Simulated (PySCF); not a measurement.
## Geometry relaxation of C₅H₁₀S₂

System: C₅H₁₀S₂.
Method: PBE0-D3(BJ)/def2-SVP geometry optimisation from a GFN2-xTB Hessian, gas phase (PySCF 2.14.0).

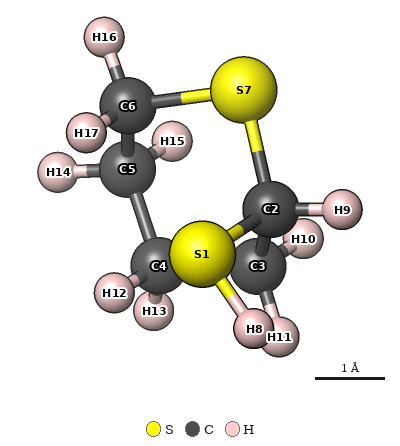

The structure as given in the input (ball-and-stick view, seen at a tilt; atoms are numbered from 1 in the order of the input). Bond lengths as drawn: C–C 1.52 to 1.53 Å, C–H 1.09 Å, C–S 1.81 to 1.85 Å and H–S 1.33 Å.

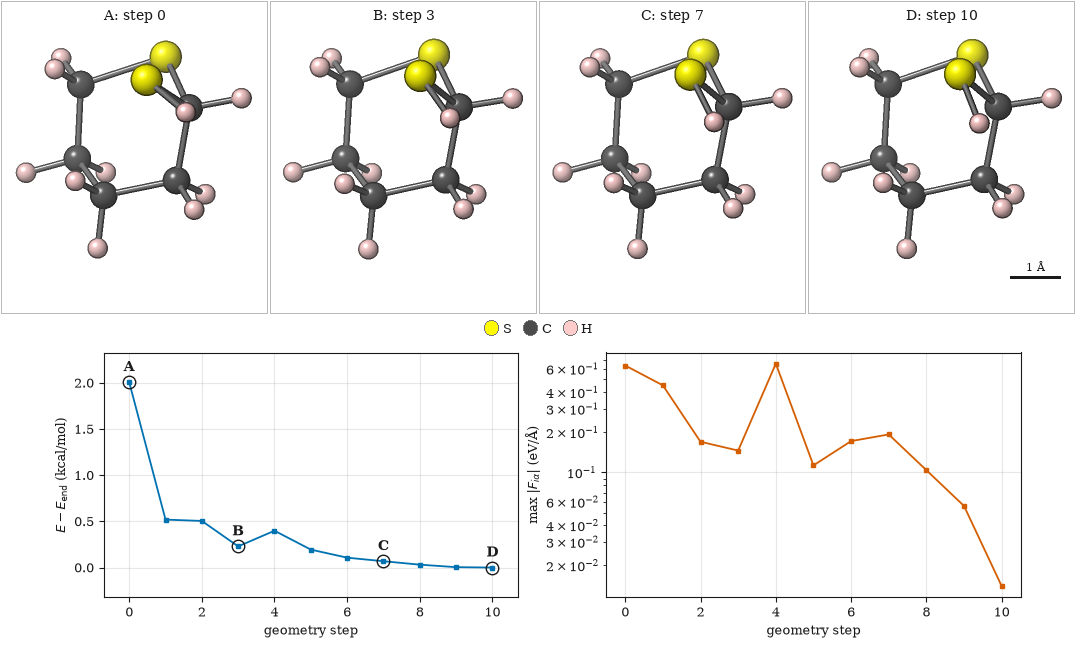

Frames of the relaxation (ball-and-stick view, seen at a tilt) above the curves, on which the letters mark them (steps are counted from 0).

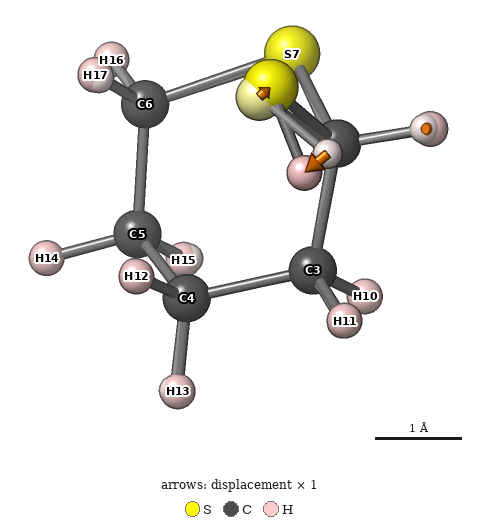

Start (faint) and end (solid) with the displacements as orange arrows, at true length (ball-and-stick view, seen at a tilt). The two geometries are laid on each other by the best rigid fit. The atom that moves furthest after the best rigid fit is H8 (0.35 Å). Largest moves by element: H 0.35 Å, S 0.18 Å, C 0.05 Å. Distances before and after: S1–H8 1.330 → 1.353 Å, S1–C2 1.853 → 1.835 Å, C2–H9 1.091 → 1.100 Å, C2–S7 1.810 → 1.816 Å. Among the angles that change: S1–C2–S7 110.2° → 107.9°, S1–C2–C3 111.9° → 113.9°. After 10 geometry steps the energy has fallen by 2.01 kcal/mol. The largest force component goes from 0.64 to 0.014 eV/Å. (Atoms are counted from 1 in the order of the input.)

These pictures come from the run below.

Input
```
{"job": {"kind": "geom", "xc": "PBE0", "basis": "def2-SVP", "d3": "d3bj", "grid": 1, "maxiter": 40}, "charge": 0, "multiplicity": 1}
S      1.560375     1.780185     0.878973
C      1.173787     0.656134    -0.542088
C      1.014923    -0.788275    -0.096125
C     -0.144694    -0.977973     0.879060
C     -1.484330    -0.604081     0.249237
C     -1.526180     0.864689    -0.134614
S     -0.295586     1.243979    -1.420689
H      2.800574     1.331645     1.054313
H      1.992450     0.767174    -1.254373
H      0.850428    -1.397453    -0.989097
H      1.945663    -1.118809     0.373502
H      0.024750    -0.356588     1.761735
H     -0.170197    -2.020500     1.200653
H     -2.289415    -0.803685     0.960438
H     -1.657709    -1.214226    -0.640381
H     -2.487310     1.141215    -0.565204
H     -1.314526     1.508598     0.720137
```

The first line tells a small driver script what to run in PySCF; the rest is the geometry in Å.

Launch command:
```bash
OMP_NUM_THREADS=1 python <driver script> task.json out
```

Output
```
step      E/eV     max force
  0    -26995.12968   0.6903
  1    -26995.19422   0.5464
  2    -26995.19484   0.2322
  3    -26995.20679   0.1796
  4    -26995.19944   0.8672
  5    -26995.20830   0.1575
  6    -26995.21209   0.1950
  7    -26995.21376   0.2284
  8    -26995.21537   0.1195
  9    -26995.21654   0.0690
 10    -26995.21673   0.0216
```

Trajectory as extended XYZ (Å, eV, eV/Å), 6 of the 11 frames kept, from step=0 to step=10
```
17
Properties=species:S:1:pos:R:3:forces:R:3 step=0 energy=-26995.12968
S     1.5604    1.7802    0.8790   -0.5070   0.2690  -0.3340
C     1.1738    0.6561   -0.5421   -0.1310   0.1470   0.3380
C     1.0149   -0.7883   -0.0961   -0.2190   0.2420   0.3680
C    -0.1447   -0.9780    0.8791   -0.1270  -0.0690  -0.6360
C    -1.4843   -0.6041    0.2492    0.3410   0.3420   0.3420
C    -1.5262    0.8647   -0.1346    0.4010  -0.4220  -0.3710
S    -0.2956    1.2440   -1.4207    0.0170   0.2010  -0.0410
H     2.8006    1.3316    1.0543    0.5370  -0.2270   0.1540
H     1.9924    0.7672   -1.2544    0.1730  -0.0070  -0.2630
H     0.8504   -1.3975   -0.9891    0.0150  -0.2220  -0.2640
H     1.9457   -1.1188    0.3735    0.2930  -0.1260   0.0890
H     0.0248   -0.3566    1.7617    0.0900   0.1050   0.3000
H    -0.1702   -2.0205    1.2007    0.0050  -0.3100   0.1560
H    -2.2894   -0.8037    0.9604   -0.2940  -0.1180   0.2050
H    -1.6577   -1.2142   -0.6404   -0.1430  -0.1940  -0.2630
H    -2.4873    1.1412   -0.5652   -0.3290   0.1760  -0.1120
H    -1.3145    1.5086    0.7201   -0.1230   0.2130   0.3320
17
Properties=species:S:1:pos:R:3:forces:R:3 step=2 energy=-26995.19484
S     1.6259    1.8385    0.8082   -0.1700   0.1480  -0.0560
C     1.1933    0.6684   -0.5385    0.0670   0.0250  -0.0870
C     1.0258   -0.7756   -0.0752    0.0240  -0.0680  -0.0790
C    -0.1529   -1.0038    0.8636    0.0410   0.0370   0.1480
C    -1.4935   -0.5960    0.2627   -0.0550  -0.0950  -0.0850
C    -1.5355    0.8667   -0.1435   -0.0570   0.1650   0.1320
S    -0.2833    1.2978   -1.3885   -0.0010  -0.0640   0.0220
H     2.8430    1.3332    1.0802    0.1530  -0.1520   0.0740
H     1.9851    0.7307   -1.3041   -0.0740   0.0020   0.0660
H     0.9077   -1.3984   -0.9822    0.0040   0.0440   0.0580
H     1.9614   -1.1004    0.4142   -0.0420   0.0140  -0.0220
H     0.0213   -0.4299    1.7940   -0.0230  -0.0530  -0.0870
H    -0.1830   -2.0685    1.1511    0.0060   0.0650  -0.0190
H    -2.3001   -0.7861    0.9935    0.0410   0.0100  -0.0360
H    -1.7129   -1.2198   -0.6243    0.0230   0.0380   0.0640
H    -2.4975    1.1307   -0.6143    0.0710  -0.0320   0.0400
H    -1.4119    1.5247    0.7385   -0.0100  -0.0850  -0.1320
17
Properties=species:S:1:pos:R:3:forces:R:3 step=4 energy=-26995.19944
S     1.6195    1.8705    0.7482    0.6570  -0.5140   0.2370
C     1.1879    0.6769   -0.5799   -0.0030   0.0310   0.0110
C     1.0348   -0.7611   -0.0935    0.0010   0.0100   0.0010
C    -0.1263   -0.9761    0.8708    0.0020  -0.0090  -0.0340
C    -1.4751   -0.5916    0.2713    0.0150   0.0390   0.0360
C    -1.5331    0.8705   -0.1408    0.0170  -0.0730  -0.0670
S    -0.3040    1.2873   -1.4137   -0.0180   0.0120  -0.0180
H     2.6891    1.1411    1.2503   -0.6270   0.4650  -0.2420
H     1.9675    0.7338   -1.3551   -0.0150  -0.0050   0.0170
H     0.8994   -1.3940   -0.9882   -0.0030   0.0070   0.0030
H     1.9799   -1.0799    0.3792   -0.0030   0.0060  -0.0070
H     0.0518   -0.3813    1.7819    0.0020   0.0110   0.0220
H    -0.1446   -2.0327    1.1806    0.0020  -0.0050  -0.0030
H    -2.2759   -0.7868    1.0037   -0.0090  -0.0030   0.0170
H    -1.6860   -1.2214   -0.6087   -0.0110  -0.0210  -0.0310
H    -2.5016    1.1242   -0.5957   -0.0260   0.0040  -0.0140
H    -1.3902    1.5327    0.7250    0.0170   0.0460   0.0710
17
Properties=species:S:1:pos:R:3:forces:R:3 step=6 energy=-26995.21209
S     1.6181    1.8571    0.7665    0.1720  -0.0890   0.0230
C     1.1896    0.6750   -0.5710   -0.0170  -0.0040   0.0220
C     1.0324   -0.7652   -0.0932   -0.0080   0.0180   0.0210
C    -0.1295   -0.9802    0.8698   -0.0080  -0.0070  -0.0370
C    -1.4777   -0.5922    0.2709    0.0180   0.0220   0.0180
C    -1.5322    0.8694   -0.1428    0.0110  -0.0400  -0.0270
S    -0.2986    1.2865   -1.4106   -0.0040   0.0160  -0.0050
H     2.7107    1.1832    1.2196   -0.1660   0.0890  -0.0310
H     1.9725    0.7356   -1.3406    0.0140  -0.0010  -0.0190
H     0.8945   -1.3927   -0.9903   -0.0010  -0.0100  -0.0170
H     1.9757   -1.0887    0.3785    0.0110  -0.0020   0.0020
H     0.0487   -0.3880    1.7825    0.0070   0.0120   0.0210
H    -0.1500   -2.0373    1.1769    0.0010  -0.0160   0.0020
H    -2.2783   -0.7840    1.0048   -0.0090  -0.0030   0.0120
H    -1.6918   -1.2227   -0.6087   -0.0060  -0.0100  -0.0140
H    -2.4991    1.1236   -0.6012   -0.0210   0.0060  -0.0080
H    -1.3919    1.5326    0.7245    0.0050   0.0200   0.0360
17
Properties=species:S:1:pos:R:3:forces:R:3 step=8 energy=-26995.21537
S     1.6176    1.8639    0.7502    0.1040  -0.0450   0.0380
C     1.1914    0.6752   -0.5797    0.0010  -0.0100  -0.0180
C     1.0356   -0.7636   -0.0977    0.0130  -0.0110  -0.0180
C    -0.1235   -0.9798    0.8676    0.0020   0.0010   0.0310
C    -1.4740   -0.5885    0.2765   -0.0190  -0.0220  -0.0190
C    -1.5288    0.8709   -0.1444   -0.0220   0.0260   0.0240
S    -0.2994    1.2866   -1.4168   -0.0030  -0.0100  -0.0010
H     2.6617    1.1617    1.2622   -0.0940   0.0520  -0.0300
H     1.9722    0.7311   -1.3536   -0.0100   0.0030   0.0150
H     0.8972   -1.3929   -0.9947   -0.0010   0.0100   0.0100
H     1.9816   -1.0863    0.3712   -0.0120   0.0060  -0.0040
H     0.0591   -0.3907    1.7831   -0.0030  -0.0080  -0.0160
H    -0.1439   -2.0385    1.1722    0.0000   0.0120  -0.0070
H    -2.2704   -0.7747    1.0178    0.0160   0.0040  -0.0130
H    -1.6977   -1.2237   -0.5990    0.0090   0.0140   0.0190
H    -2.4983    1.1234   -0.6014    0.0160  -0.0070   0.0100
H    -1.3875    1.5381    0.7221    0.0060  -0.0150  -0.0200
17
Properties=species:S:1:pos:R:3:forces:R:3 step=10 energy=-26995.21673
S     1.6191    1.8686    0.7386   -0.0140   0.0120  -0.0110
C     1.1904    0.6749   -0.5875    0.0030   0.0010  -0.0040
C     1.0375   -0.7623   -0.1007    0.0000  -0.0010  -0.0020
C    -0.1195   -0.9773    0.8678    0.0010  -0.0010   0.0020
C    -1.4709   -0.5875    0.2778   -0.0020   0.0000   0.0000
C    -1.5257    0.8720   -0.1430    0.0000   0.0030   0.0020
S    -0.3028    1.2813   -1.4239    0.0000   0.0000   0.0010
H     2.6183    1.1420    1.2908    0.0140  -0.0130   0.0100
H     1.9702    0.7291   -1.3620   -0.0020   0.0000   0.0020
H     0.8971   -1.3935   -0.9955   -0.0010   0.0010   0.0010
H     1.9846   -1.0828    0.3664   -0.0010   0.0000  -0.0010
H     0.0637   -0.3867    1.7816    0.0000   0.0000  -0.0010
H    -0.1388   -2.0352    1.1734    0.0000   0.0000   0.0000
H    -2.2658   -0.7737    1.0198    0.0010   0.0000   0.0000
H    -1.6945   -1.2226   -0.5968    0.0000   0.0010   0.0010
H    -2.4975    1.1271   -0.5923    0.0020   0.0000   0.0020
H    -1.3725    1.5387    0.7210   -0.0010  -0.0020  -0.0020
```

Key numbers

```csv
quantity,value
outcome,converged
total energy,−992.055925 hartree
hardware,"1 CPU thread, shared host"
wall time,3.1 min
peak memory,0.64 GiB
```

Hardware: one thread of Arm Neoverse N1. The machine was shared with other jobs.
